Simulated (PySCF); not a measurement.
# F3N, SMILES `FN(F)F`: electronic structure

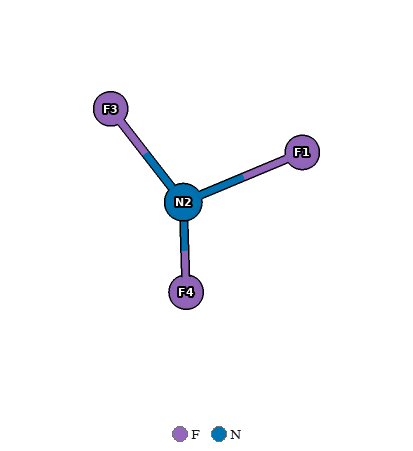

The molecule, with its atoms numbered as below. No frequency check shows the geometry to be a minimum.

Cartesian coordinates (Å):

```
F1       1.1559   -0.4204    0.1190
N2       0.0000   -0.0000   -0.4588
F3      -0.9421   -0.7908    0.1189
F4      -0.2139    1.2113    0.1189
```

## 1. Bonding charge

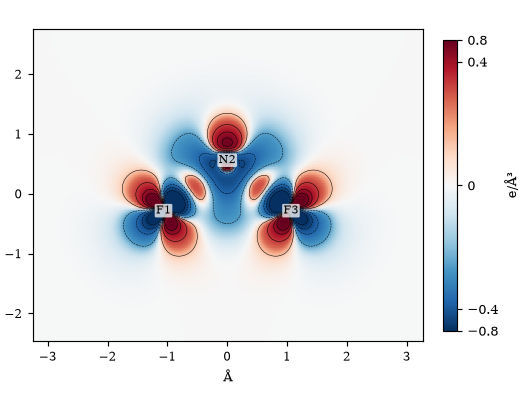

Deformation density (molecule less spherical, spin-averaged free atoms) in the plane of F1, N2 and F3; colour scale in e/Å³, logarithmic beyond ±0.1; red: gain, blue: loss.

Method: LDA (SVWN)/def2-SVPD; geometry: GFN2-xTB; program: PySCF.

Question: Describe the bonding that the map shows.

Answer: F1–N2 and N2–F3: +0.10 e/Å³ at the bond critical point (bond length 1.36 Å). In all, 1.0 electrons gather in the regions of gain relative to the promolecule. A small or negative value marks a very polar bond, one between electron-rich atoms, whose free-atom densities already overlap strongly, a long bond to a heavier atom, or a closed-shell contact such as a hydrogen bond.

## 2. Bond critical points

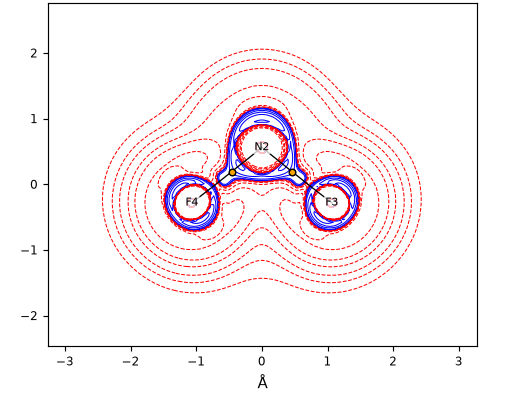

Negative Laplacian of the density (−∇²ρ) in the plane of N2, F3 and F4 (solid blue lines positive, dashed red lines negative, contours at ±0.02 to ±8 a.u.), with bond paths and bond critical points (dots).

Question: At which bond critical points in this plane is charge locally concentrated, and at which depleted?

Answer: Concentrated (∇²ρ < 0): N2–F3 and N2–F4 (−0.24 a.u.). At none is it depleted.

Question: Where along N2–F3 does the critical point lie?

Answer: 0.59 Å from N2 and 0.77 Å from F3.

## 3. Local ionisation energy

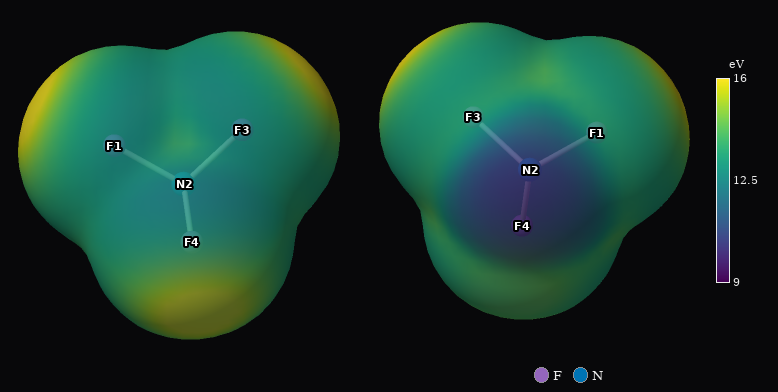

Average local ionisation energy on the surface of electron density 0.001 a.u. (back view left, front view right).

Question: Where are the most loosely bound electrons on this surface?

Answer: The lowest value is 9.9 eV, 1.9 Å from N2. Further minima include 12.6 eV, 1.7 Å from F4, and at like points elsewhere; 13.2 eV, 1.7 Å from F4. For comparison, the highest occupied orbital lies at −8.5 eV.

## 4. Excited states

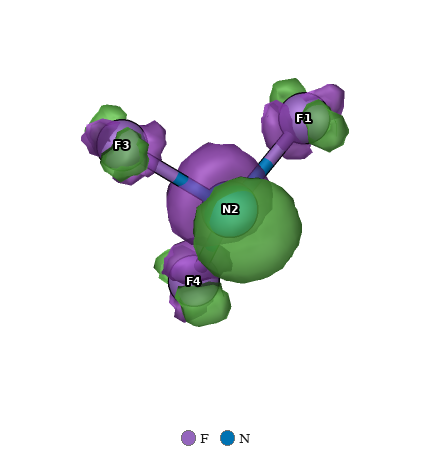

Unrelaxed difference density of S₃ less the ground state (CIS singlet states), ±0.15 e/Å³; purple: gain, green: loss.

Method: HF/def2-SVPD; geometry: GFN2-xTB; program: PySCF.

Question: How does the charge move on excitation?

Answer: 0.66 e is displaced in all, mostly between regions of the same atoms. The state: 10.41 eV (119 nm), f = 0.013; the leading pair carries 90 %; hole on N2 (47 %) and F1, F3 and F4 (18 % each), electron on N2 (42 %) and F1, F3 and F4 (19 % each); their centroids lie 0.3 Å apart.

## 5. Removing or adding an electron

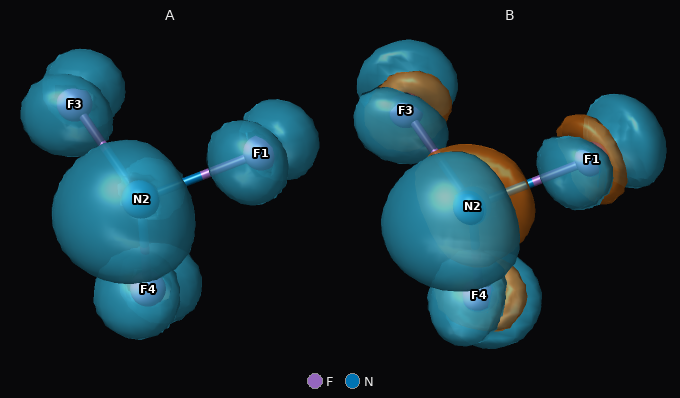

The Fukui function f⁻ from two separate SCF calculations and the density of the HOMO, at ±0.06 e/Å³ (light blue positive, orange negative).

Computed with PySCF, ωB97X/def2-SVPD, geometry: GFN2-xTB.

Question: Which panel is which, and how good is the frozen-orbital picture?

Answer: B is f⁻ (it has negative regions), A the HOMO density. The HOMO lies on N2 (49 %) and F1, F3 and F4 (17 % each); f⁻ (Hirshfeld-condensed) is largest on N2 (0.32) and F1, F3 and F4 (0.23 each); the vertical ionisation energy is 13.45 eV. Relaxation shifts 18 % of the electron between atoms. The orbital energy is −12.80 eV.

## 6. Localised orbitals

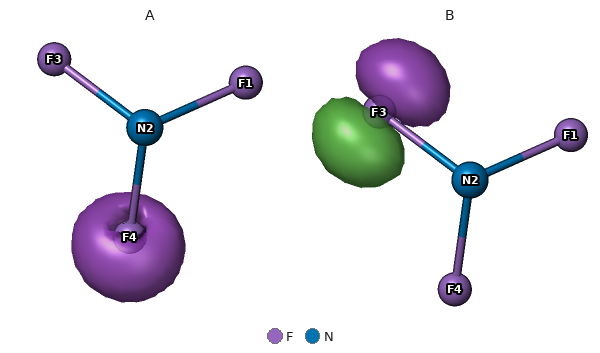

Intrinsic bond orbitals (IBO), occupied; each surface holds about 70 % of the orbital's density. Energies are diagonal elements of the Fock matrix.

PySCF calculation, B3LYP/aug-cc-pVDZ, gas phase; geometry: GFN2-xTB.

Question: Name the orbitals, with their atomic make-up and energies.

Answer: By panel:
- A: lone pair on F4 (s-type) (F4 100 %; −28.4 eV)
- B: lone pair on F3 (p-type) (F3 97 %; −13.6 eV)

Question: How do all the valence pairs divide up?

Answer: 13 pairs: 10 lone pairs and 3 σ bonds.

## 7. Stretching a bond

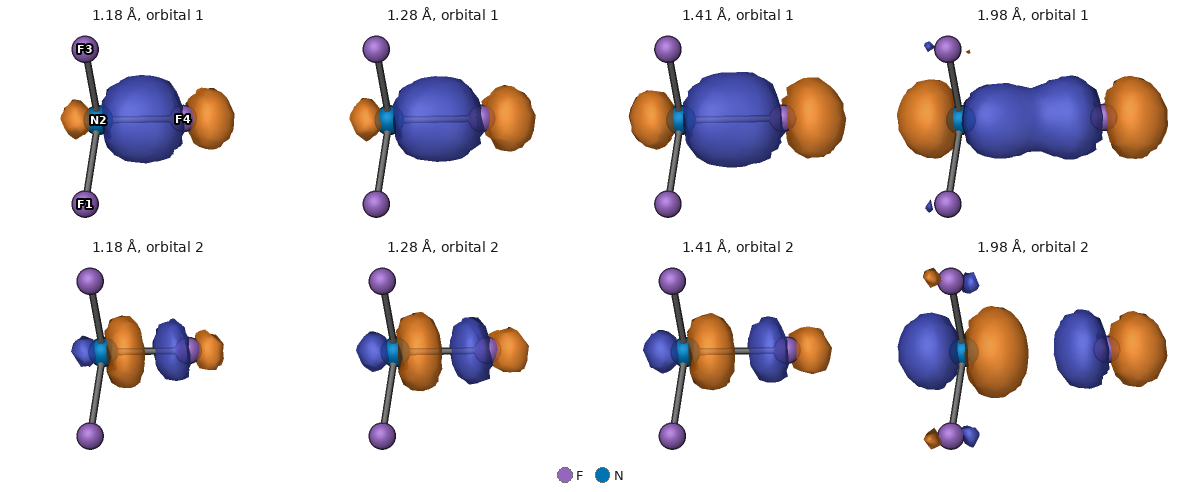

Rigid stretch of the N2–F4 bond. The two CASSCF(2,2) natural orbitals nearest half filling (orbital 1 the more occupied).

Method: def2-SVPD basis; geometry: GFN2-xTB; program: PySCF.

Question: How do the occupations change along the stretch?

Answer: 1.18 Å: 1.98 and 0.02; 1.28 Å: 1.97 and 0.03; 1.41 Å: 1.95 and 0.05; 1.98 Å: 1.60 and 0.40. At the longest distance computed (3.58 Å) they are 1.01 and 0.99, and the effective number of unpaired electrons is 2.0.

Question: Where does the UHF solution part from RHF?

Answer: Between 1.41 Å (⟨S²⟩ = 0, the two coincide) and 1.54 Å (⟨S²⟩ = 0.13); at 3.58 Å ⟨S²⟩ is 1.02 and UHF lies 7.2 eV below RHF.

Question: How much energy does the stretch cost?

Answer: By CASSCF, 1.6 eV from the lowest point of the scan (1.41 Å) to 3.58 Å; RHF gives 7.7 eV from its own lowest point. The fragments aren't relaxed and dynamic correlation is missing, so this isn't a bond dissociation energy.

The PySCF runs shown took 6.2 s, 52 s, 110 s, 7.4 s and 5.9 min on 1 thread of Arm Neoverse N1, on a shared host.
